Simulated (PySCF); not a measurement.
# [CF3]− (SMILES F[C-](F)F): levels of theory compared

We compute a comparison of 6 runs (B2PLYP/STO-3G, PBE/STO-3G, MP2/STO-3G, QCISD(T)/STO-3G, CISD/STO-3G, CCSD(T)/STO-3G) of [CF3]−. Input form: a Python script.

The calculation is run with PySCF 2.14.0.

19 further runs of the same task are left out: 7 that didn't finish, 12 set aside as unsound or not needed.

### Step 1. The system as given

The species is [CF3]− (4 atoms), meant as a singlet with charge -1. SMILES: `F[C-](F)F`. The F1–C2 distance was set to 1.704 Å, away from the relaxed value.

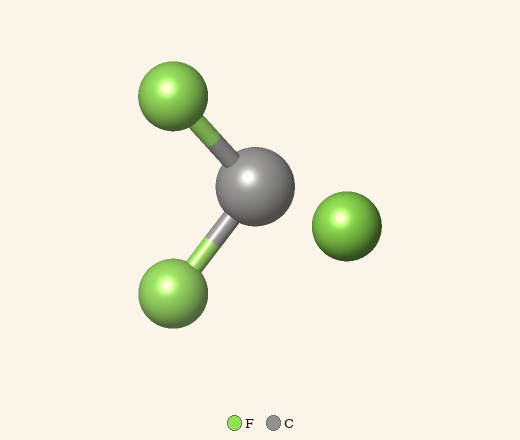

Viewed from a chosen angle; fluorine green, carbon grey.

### Step 2. The energy at B2PLYP/STO-3G (run 1)

The input, job.py:

```python
from pyscf import gto, dft, mp

mol = gto.Mole()
mol.atom = '''
F     -1.453164     0.066658     0.494569
C     -0.066700    -0.100500    -0.481500
F      0.670200    -1.034400     0.293700
F      0.618700     1.096100    -0.144200
'''
mol.charge = -1
mol.spin = 0
mol.verbose = 3
mol.max_memory = 1860
mol.basis = 'sto-3g'
mol.build()

ks = dft.RKS(mol)
ks.xc = '0.53*HF + 0.47*B88, 0.73*LYP'
ks.grids.level = 5
ks.conv_tol = 1e-10
ks.kernel()
if not ks.converged:
    ks = ks.newton().run(ks.mo_coeff, ks.mo_occ)

pt = mp.MP2(ks, frozen=4).run()
e_tot = ks.e_tot + 0.27 * pt.e_corr
print('PT2 part  %.8f' % (0.27 * pt.e_corr))
print(f'total energy: {e_tot:.8f} hartree')
```

Launch:

```
$ OMP_NUM_THREADS=1 python job.py
```

Standard output:

```text
converged SCF energy = -332.157959116897
E(RMP2) = -332.288541811923  E_corr = -0.130582695026468
E(SCS-RMP2) = -332.299276233499  E_corr = -0.141317116602215
PT2 part  -0.03525733
total energy: -332.19321644 hartree
```

Wall time 3.9 s (1 thread of Intel Xeon Platinum 8488C (Sapphire Rapids), shared host); peak memory 0.2 GiB.

### Step 3. A single-point energy at PBE/STO-3G (run 2)

The input, calc.py:

```python
from pyscf import gto, dft

molecule = gto.M(
    atom='''
F       -1.453164       0.066658       0.494569
C       -0.066700      -0.100500      -0.481500
F        0.670200      -1.034400       0.293700
F        0.618700       1.096100      -0.144200
''',
    max_memory=1860,
    charge=-1,
    spin=0,
    basis='sto-3g',
    verbose=4,
)

calc0 = dft.RKS(molecule)
calc0.xc = 'pbe'
calc0.grids.level = 5
calc0.conv_tol = 1e-10
calc0.kernel()
if not calc0.converged:
    calc0 = calc0.newton().run(calc0.mo_coeff, calc0.mo_occ)

e_final = calc0.e_tot
print(f'total energy: {e_final:.8f} hartree')
```

Launch:

```
$ OMP_NUM_THREADS=1 python calc.py
```

Standard output:

```text
PySCF version 2.14.0

[... 75 lines left out ...]
converged SCF energy = -332.251689617312
total energy: -332.25168962 hartree
```

Run time: 4.8 s. Hardware: 1 thread of Intel Xeon Platinum 8488C (Sapphire Rapids), shared host; peak memory 0.2 GiB.

Runs 3 to 4 aren't shown in full; the table further down has their settings and results.

### Step 4. The energy at CISD/STO-3G (run 5)

The input, input.py:

```python
from pyscf import gto, scf, ci

mol = gto.M(
    atom=[
    ('F', (-1.453164, 0.066658, 0.494569)),
    ('C', (-0.066700, -0.100500, -0.481500)),
    ('F', (0.670200, -1.034400, 0.293700)),
    ('F', (0.618700, 1.096100, -0.144200)),
],
    max_memory=1860,
    verbose=3,
    basis='sto-3g',
    charge=-1,
)

hf = scf.RHF(mol)
hf.conv_tol = 1e-10
hf.kernel()
if not hf.converged:
    hf = hf.newton().run(hf.mo_coeff, hf.mo_occ)

cisd = ci.CISD(hf, frozen=4)
cisd.kernel()
e_tot = cisd.e_tot
print('E(%s) = %.9f' % ('CISD', e_tot))
```

Launch:

```
$ OMP_NUM_THREADS=1 python input.py
```

Standard output:

```text
converged SCF energy = -331.273983675743
E(RCISD) = -331.3873404951896  E_corr = -0.1133568194463468
E(CISD) = -331.387340495
```

Wall time 0.75 s (1 thread of Intel Xeon Platinum 8488C (Sapphire Rapids), shared host); peak memory 0.1 GiB.

### Step 5. A single-point energy at CCSD(T)/STO-3G (run 6)

The input, job.py:

```python
from pyscf import gto, cc

mol = gto.M(
    atom='''
F       -1.453164       0.066658       0.494569
C       -0.066700      -0.100500      -0.481500
F        0.670200      -1.034400       0.293700
F        0.618700       1.096100      -0.144200
''',
    basis='sto-3g',
    verbose=3,
    max_memory=1860,
    charge=-1,
)

mf = mol.RHF()
mf.conv_tol = 1e-10
mf.kernel()
if not mf.converged:
    mf = mf.newton().run(mf.mo_coeff, mf.mo_occ)

mycc = cc.CCSD(mf, frozen=4)
mycc.kernel()
e_t = mycc.ccsd_t()
e_final = mycc.e_tot + e_t
print(f'total energy: {e_final:.8f} hartree')
```

Launch:

```
$ OMP_NUM_THREADS=1 python job.py
```

Standard output:

```text
converged SCF energy = -331.273983675743
E(CCSD) = -331.3913415918135  E_corr = -0.1173579160702376
CCSD(T) correction = -0.00394075283456608
total energy: -331.39528234 hartree
```

Run time: 1.4 s. Hardware: 1 thread of Intel Xeon Platinum 8488C (Sapphire Rapids), shared host; peak memory 0.12 GiB.

### Step 6. The series

```tsv
run	level	frozen core orbitals	integration grid	energy (Eh)	HOMO energy (eV)	LUMO energy (eV)	HOMO–LUMO gap (eV)	wall time
1	B2PLYP/STO-3G	4	5	-332.193216	5.14	17.26	12.12	3.9 s
2	PBE/STO-3G	–	5	-332.251690	9.20	14.65	5.45	4.8 s
3	MP2/STO-3G	4	–	-331.362877	2.04	20.35	18.31	0.99 s
4	QCISD(T)/STO-3G	4	–	-331.395973	2.04	20.35	18.31	0.91 s
5	CISD/STO-3G	4	–	-331.387340	2.04	20.35	18.31	0.75 s
6	CCSD(T)/STO-3G	4	–	-331.395282	2.04	20.35	18.31	1.4 s
```

### Step 7. Results

```
                                                    quantity          value
                                         run 6: total energy  -331.39528 Eh
                  run 6: HOMO energy (Hartree–Fock orbitals)        2.04 eV
                  run 6: LUMO energy (Hartree–Fock orbitals)       20.35 eV
run 6: HOMO–LUMO gap (to an unbound level, set by the basis)       18.31 eV
          run 6: correlation energy (4 core orbitals frozen)     -121.3 mEh
                                       run 6: (T) correction      -3.94 mEh
                                        run 6: T1 diagnostic          0.012
```

In words: Totals of different functionals can't be ranked against each other. In runs 1, 2, 3, 4, 5, 6 the HOMO lies above zero, so the outermost electron may be held by the basis alone. In runs 1, 2, 3, 4, 5, 6 the basis is minimal, so the values are rough. All runs together took 13 s, the longest 4.8 s.
